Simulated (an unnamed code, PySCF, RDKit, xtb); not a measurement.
# Which structure has the formula CHOS?, part 2 of 2

Given the formula CHOS (odd number of electrons) and nothing else, which arrangement of the atoms is the most stable in the gas at 298.15 K, and what are its properties?

xtb, the unnamed code and PySCF; isolated molecules.

## 12. Density, orbitals and dipole (PBE0/def2-TZVPD)

File input.yaml:

```yaml
crystal:
  periodic: [false, false, false]
  atoms:
    - symbol: C
      position_ang: [-3.030548, 1.428602, -3.944857]
    - symbol: O
      position_ang: [-1.916000, 1.110879, -4.117897]
    - symbol: S
      position_ang: [-4.215258, 0.794749, -2.735124]
    - symbol: H
      position_ang: [-3.382179, -0.109086, -2.160659]
basis:
  gaussian:
    orbitals: def2-TZVPD
magnetization:
  spin_polarized: true
  initial_magnetization: 1
hamiltonian:
  xc: {name: PBE0}
output:
  forces: true
  orbitals: {seedname: orbitals}
```

Started as:

```sh
$ dft run input.yaml --threads 1 --pin off --max-ram 2610MiB --events-out events.jsonl --progress --plain --runs-dir runs
```

The program printed, shortened:

```text
Warning: RAYON_NUM_THREADS=1 ignored (pool sized by the plan → 1); use --threads N
Functional definition: PBE0
  name "PBE0"
[...]
724 factors; their error is unknown
[...]
mean field -13928.48378501 eV, -511.8623380339 hartree, gradient 3.7e-5 eV, S^2 0.754808; 0 other end points of the search recorded, 0 dependent functions left out
[...]
reference -13928.48382583 eV, -511.8623395339 hartree; 16, 15 occupied and 116, 117 virtual orbitals, 724 factors
Total energy: -13928.48382583 eV, -511.8623395339 hartree
Atom 0 at    -3.030548     1.428602    -3.944857 Å, force     0.094526    -0.459164     0.441462 eV/Å
Atom 1 at    -1.916000     1.110879    -4.117897 Å, force    -0.410834     0.192134    -0.015279 eV/Å
Atom 2 at    -4.215258     0.794749    -2.735124 Å, force     0.391633     0.146592    -0.333263 eV/Å
Atom 3 at    -3.382179    -0.109086    -2.160659 Å, force    -0.075326     0.120438    -0.092920 eV/Å
Dipole moment:    -0.157090    -0.145808     0.225649 e Å
```

Run time: 12 s. Hardware: 1 thread of Intel Xeon at 2.50GHz (Skylake/Cascade Lake), shared host.

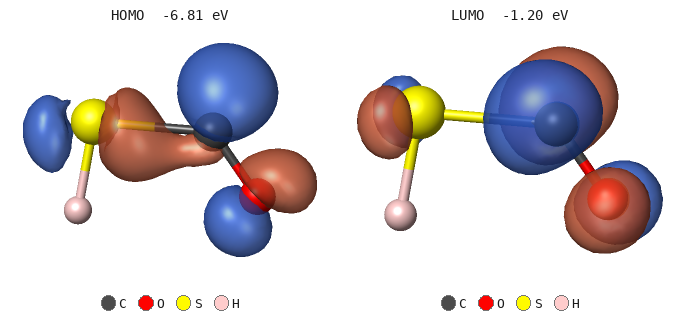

Frontier orbitals of this run (spin up), surfaces at ±0.2 Å^-3/2.

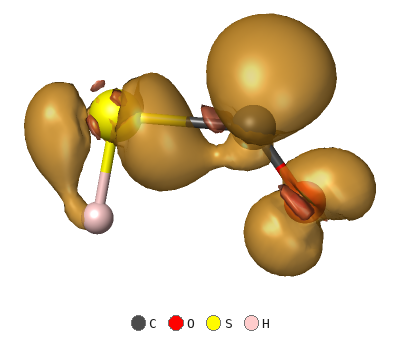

Spin density, surfaces at ±0.03 e/Å³.

## 13. Frequencies after a tight-binding relaxation (GFN2-xTB)

File start.xyz:

```xyz
4
c587a
C     -3.030548     1.428602    -3.944857
O     -1.916000     1.110879    -4.117897
S     -4.215258     0.794749    -2.735124
H     -3.382179    -0.109086    -2.160659
```

Started as:

```sh
$ xtb start.xyz --gfn 2 --ohess tight --uhf 1
```

The program printed, shortened:

```text
* xtb version 6.7.1
[...]
          :  # basis functions                  19          :
[...]
          :  # electrons                        17          :
[...]
          :  Hamiltonian                  GFN2-xTB          :
[...]
          :  net charge                          0          :
          :  unpaired electrons                  1          :
[...]
   *** convergence criteria satisfied after 11 iterations ***
[...]
   *** GEOMETRY OPTIMIZATION CONVERGED AFTER 8 ITERATIONS ***
[...]
   *** convergence criteria satisfied after 3 iterations ***
[...]
         ::                     SUMMARY                     ::
         :::::::::::::::::::::::::::::::::::::::::::::::::::::
         :: total energy              -9.870399482202 Eh    ::
         :: gradient norm              0.000091131740 Eh/a0 ::
         :: HOMO-LUMO gap              1.897233190633 eV    ::
         ::.................................................::
         :: SCC energy                -9.940207139238 Eh    ::
         :: -> isotropic ES            0.014954550770 Eh    ::
         :: -> anisotropic ES          0.001497088957 Eh    ::
         :: -> anisotropic XC          0.000863303406 Eh    ::
         :: -> dispersion             -0.001523043305 Eh    ::
         :: repulsion energy           0.069807657036 Eh    ::
         :: add. restraining           0.000000000000 Eh    ::
         :: total charge              -0.000000000000 e     ::
         :::::::::::::::::::::::::::::::::::::::::::::::::::::
[...]
         9        1.0000           -0.3463924              -9.4258 (HOMO)
        10                         -0.2766704              -7.5286 (LUMO)
[...]
     #   Z          covCN         q      C6AA      α(0)
     1   6 C        1.831     0.181    26.840     8.370
     2   8 O        0.866    -0.235    18.635     5.788
     3  16 S        1.907    -0.130   146.514    20.373
     4   1 H        0.922     0.184     1.184     1.702
[...]
molecular dipole:
                 x           y           z       tot (Debye)
 q only:       -0.360      -0.276       0.455
   full:       -0.147      -0.391       0.480       1.617
molecular quadrupole (traceless):
[...]
          | TOTAL ENERGY               -9.870399482203 Eh   |
          | TOTAL ENTHALPY             -9.851536163165 Eh   |
          | TOTAL FREE ENERGY          -9.881511285832 Eh   |
          | GRADIENT NORM               0.000090980984 Eh/α |
[...]
```

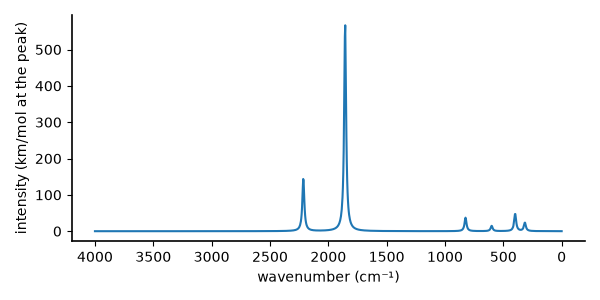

Harmonic infrared spectrum, unscaled, lines broadened by 10 cm⁻¹.

## 14. Electronic excitations (TD-PBE0/def2-SVPD)

File run.py:

```python
# O=[C]S
from pyscf import gto, dft, tdscf

molecule = gto.M(
    atom='''
C     -3.030548     1.428602    -3.944857
O     -1.916000     1.110879    -4.117897
S     -4.215258     0.794749    -2.735124
H     -3.382179    -0.109086    -2.160659
''',
    max_memory=1860,
    spin=1,
    verbose=3,
    basis='def2-svpd',
)

myscf = dft.UKS(molecule)
myscf.xc = 'pbe0'
myscf = myscf.density_fit(auxbasis='def2-universal-jkfit')
myscf.grids.level = 2
myscf.max_cycle = 100
myscf.kernel()
if not myscf.converged:
    myscf = myscf.newton().run(myscf.mo_coeff, myscf.mo_occ)

e_tot = myscf.e_tot
print(f'total energy: {e_tot:.8f} hartree')

td = tdscf.TDA(myscf)
td.nstates = 5
td.kernel()
td.analyze()
roots = td.e * 27.211386
osc = td.oscillator_strength()
print('state   eV      nm      f')
for i, (w, f) in enumerate(zip(roots, osc), 1):
    print('%3d %9.4f %8.1f %9.5f' % (i, w, 1239.842 / w, f))
```

Started as:

```sh
$ OMP_NUM_THREADS=1 python run.py
```

The program printed:

```text
WARN: HOMO -0.187235302015184 >= LUMO -0.187235302015184

converged SCF energy = -511.602006561639  <S^2> = 0.75426182  2S+1 = 2.0042573
total energy: -511.60200656 hartree
Excitation energies (eV)
[3.12590841 3.63260187 4.83322717 5.21518656 5.52218095]

** Excitation energies and oscillator strengths **
state   eV      nm      f
  1    3.1259    396.6   0.00115
  2    3.6326    341.3   0.00068
  3    4.8332    256.5   0.00903
  4    5.2152    237.7   0.00191
  5    5.5222    224.5   0.00437
```

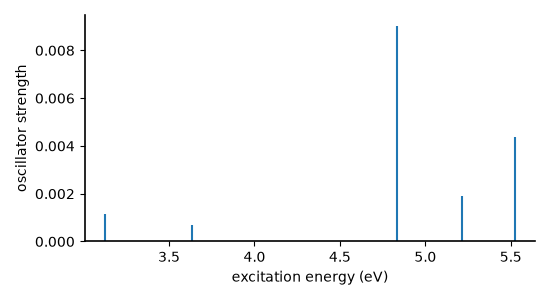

Vertical excitations as sticks.

The roots found:

| excited state | energy (eV) | strength |
| --- | --- | --- |
| 1 | 3.126 | 0.0011 |
| 2 | 3.633 | 0.0007 |
| 3 | 4.833 | 0.0090 |
| 4 | 5.215 | 0.0019 |
| 5 | 5.522 | 0.0044 |

## 15. The cation at the same geometry (PBE0/def2-TZVPD)

input.yaml: that of step 12 with these lines changed.

```diff
@@ -14,9 +14,4 @@
     orbitals: def2-TZVPD
-magnetization:
-  spin_polarized: true
-  initial_magnetization: 1
+total_charge: 1
 hamiltonian:
   xc: {name: PBE0}
-output:
-  forces: true
-  orbitals: {seedname: orbitals}
```

Started as:

```sh
$ dft run input.yaml --threads 1 --pin off --max-ram 2610MiB --events-out events.jsonl --progress --plain --runs-dir runs
```

The program printed:

```text
Warning: RAYON_NUM_THREADS=1 ignored (pool sized by the plan → 1); use --threads N
[... 2 set-up lines as earlier in the session ...]
  parameter a = 0.25
  parameter kappa = 0.804
  parameter beta = 0.06672455060314922
  exchange = (1 - a)*pbe_x(kappa = kappa, mu = beta*pi^2/3) + a*exact_x
  correlation = pbe_c(beta = beta)
724 factors; their error is unknown
mean field evaluation 1: about -13909.1546 eV, gradient 7.4e1 eV
mean field evaluation 2: about -13853.0352 eV, gradient 1.7e2 eV
mean field evaluation 4: about -13918.1658 eV, gradient 1.9e1 eV
mean field evaluation 8: about -13919.0795 eV, gradient 1.4e-1 eV
mean field evaluation 16: about -13919.1184 eV, gradient 1.7e-4 eV
mean field -13919.11843364 eV, -511.5181677189 hartree, gradient 3.1e-5 eV, S^2 0.000000; 0 other end points of the search recorded, 0 dependent functions left out
reference -13919.11845602 eV, -511.5181685414 hartree; 15, 15 occupied and 117, 117 virtual orbitals, 724 factors
Total energy: -13919.11845602 eV, -511.5181685414 hartree
```

It took 5.1 s on 1 thread of Intel Xeon at 2.50GHz (Skylake/Cascade Lake), shared host.

Difference from the parent: 9.37 eV. Only this spin of the product was run; a higher spin can lie lower.

## 16. The anion at the same geometry (PBE0/def2-TZVPD)

File input.yaml:

```yaml
basis:
  gaussian: {orbitals: def2-TZVPD}
crystal:
  periodic: [false, false, false]
  atoms:
    - {symbol: C, position_ang: [-3.030548, 1.428602, -3.944857]}
    - {symbol: O, position_ang: [-1.916000, 1.110879, -4.117897]}
    - {symbol: S, position_ang: [-4.215258, 0.794749, -2.735124]}
    - {symbol: H, position_ang: [-3.382179, -0.109086, -2.160659]}
total_charge: -1
hamiltonian: {xc: pbe0}
scf: {lower_state_search: "off"}
```

Started as:

```sh
$ dft run input.yaml --threads 1 --pin off --max-ram 2610MiB --events-out events.jsonl --progress --plain --runs-dir runs
```

The program printed, shortened:

```text
Warning: RAYON_NUM_THREADS=1 ignored (pool sized by the plan → 1); use --threads N
[... 2 set-up lines as earlier in the session ...]
[...]
724 factors; their error is unknown
[...]
mean field -13929.37654496 eV, -511.8951463567 hartree, gradient 2.0e-6 eV, S^2 0.000000; 0 other end points of the search recorded, 0 dependent functions left out
reference -13929.37657258 eV, -511.8951473717 hartree; 16, 16 occupied and 116, 116 virtual orbitals, 724 factors
Total energy: -13929.37657258 eV, -511.8951473717 hartree
Checks for a lower state left out: stability, starts, cluster_reference, orbital_swaps, neighbouring_geometries, increment
```

It took 3.3 s on 1 thread of Intel Xeon at 2.50GHz (Skylake/Cascade Lake), shared host.

Parent less the species with the added electron: 0.89 eV.

## 17. The quartet at the same geometry (PBE0/def2-TZVPD)

File input.yaml:

```yaml
crystal:
  periodic: [false, false, false]
  atoms:
    - {symbol: C, position_ang: [-3.030548, 1.428602, -3.944857]}
    - {symbol: O, position_ang: [-1.916000, 1.110879, -4.117897]}
    - {symbol: S, position_ang: [-4.215258, 0.794749, -2.735124]}
    - {symbol: H, position_ang: [-3.382179, -0.109086, -2.160659]}
basis:
  gaussian:
    orbitals: def2-TZVPD
hamiltonian:
  xc: {name: PBE0}
magnetization:
  spin_polarized: true
  initial_magnetization: 3
```

Started as:

```sh
$ dft run input.yaml --threads 1 --pin off --max-ram 2610MiB --events-out events.jsonl --progress --plain --runs-dir runs
```

The program printed, shortened:

```text
Warning: RAYON_NUM_THREADS=1 ignored (pool sized by the plan → 1); use --threads N
[... 7 set-up lines as earlier in the session ...]
724 factors; their error is unknown
mean field evaluation 1: about -13917.0301 eV, gradient 3.7e1 eV
mean field evaluation 2: about -13846.8722 eV, gradient 1.2e2 eV
mean field evaluation 4: about -13923.0441 eV, gradient 1.1e1 eV
mean field evaluation 8: about -13923.4754 eV, gradient 6.9e-2 eV
mean field evaluation 16: about -13923.5155 eV, gradient 1.8e-4 eV
mean field -13923.51547534 eV, -511.6797560210 hartree, gradient 1.6e-5 eV, S^2 3.762754; 2 other end points of the search recorded, 0 dependent functions left out
reference -13923.51551659 eV, -511.6797575368 hartree; 17, 14 occupied and 115, 118 virtual orbitals, 724 factors
Total energy: -13923.51551659 eV, -511.6797575368 hartree
```

It took 14 s on 1 thread of Intel Xeon at 2.50GHz (Skylake/Cascade Lake), shared host.

It lies 4.97 eV above the doublet.

## 18. Stability of the SCF solution (PBE0/def2-SVP)

File calc.py:

```python
from pyscf import gto, dft

mol = gto.M(
    atom='C -3.030548 1.428602 -3.944857; O -1.916000 1.110879 -4.117897; S -4.215258 0.794749 -2.735124; H -3.382179 -0.109086 -2.160659',
    spin=1,
    max_memory=1860,
    basis='def2-svp',
    verbose=3,
)

calc0 = dft.UKS(mol)
calc0.xc = 'pbe0'
calc0 = calc0.density_fit(auxbasis='def2-universal-jkfit')
calc0.grids.level = 3
calc0.max_cycle = 100
calc0.kernel()
if not calc0.converged:
    calc0 = calc0.newton().run(calc0.mo_coeff, calc0.mo_occ)

etot = calc0.e_tot
print(f'total energy: {etot:.8f} hartree')
mo_i, mo_e, stable_i, stable_e = calc0.stability(internal=True, external=True, return_status=True)
print('stable: internal', stable_i, 'external', stable_e)
```

Started as:

```sh
$ OMP_NUM_THREADS=1 python calc.py
```

The program printed:

```text
WARN: HOMO -0.185298210994856 >= LUMO -0.185298210994856

converged SCF energy = -511.588852253792  <S^2> = 0.75361782  2S+1 = 2.0036146
total energy: -511.58885225 hartree
<class 'pyscf.df.df_jk.DFUKS'> wavefunction is stable in the internal stability analysis
<class 'pyscf.df.df_jk.DFUKS'> wavefunction is stable in the real -> complex stability analysis
<class 'pyscf.df.df_jk.DFUKS'> wavefunction has an UHF/UKS -> GHF/GKS instability
stable: internal True external False
```

The stability test raises a flag; for an open shell a flag towards a general spinor solution can be the free rotation of the spin.

## 19. Summary of results

What follows sums up all 2 parts.

```
                                                        quantity                                                                   value
                                          lowest structure found                                                     O=[C]S, doublet, Cs
                                                   next finalist                               O=C[S], doublet, 1.1 kcal/mol higher in G
                       share at equilibrium, among the finalists                                                                  86.3 %
                                                          funnel  19 starts, 8 minima at GFN2-xTB, 4 screening runs, 3 relaxed, 3 ranked
harmonic wavenumbers, lowest and highest (B3LYP-D3(BJ)/6-311G**)                                                       387 and 2594 cm⁻¹
                             rotational constants, same geometry                                              3.223, 0.1982, 0.1867 cm⁻¹
                                 dipole moment (PBE0/def2-TZVPD)                                                                  1.49 D
            HOMO energy (highest over α and β) (PBE0/def2-TZVPD)                                                                -6.81 eV
             LUMO energy (lowest over α and β) (PBE0/def2-TZVPD)                                                                -2.86 eV
                           lowest excitation (TD-PBE0/def2-SVPD)                                                     3.13 eV (f = 0.001)
              vertical ionisation energy (to the singlet cation)                                                                 9.37 eV
                                      vertical electron affinity                                                                 0.89 eV
                                   vertical quartet less doublet                                                                +4.97 eV
```

The search ends on `O=[C]S`. Its margin of 1.1 kcal/mol is inside the likely error of CCSD(T)/def2-TZVPP with harmonic terms (about 2 kcal/mol), so the order of the first two is not settled. The thermal terms turn the order: in electronic energy alone `O=C[S]` is lowest. GFN2-xTB, HF/STO-3G, r2SCAN-D4/def2-SVP, B3LYP-D3(BJ)/6-311G**, HF/def2-TZVPP and MP2/def2-TZVPP favour the doublet O=C[S]. The stability test raises a flag; for an open shell a flag towards a general spinor solution can be the free rotation of the spin. The search is not exhaustive (a finite list of starts, one conformer a finalist), so a lower isomer can't be ruled out.
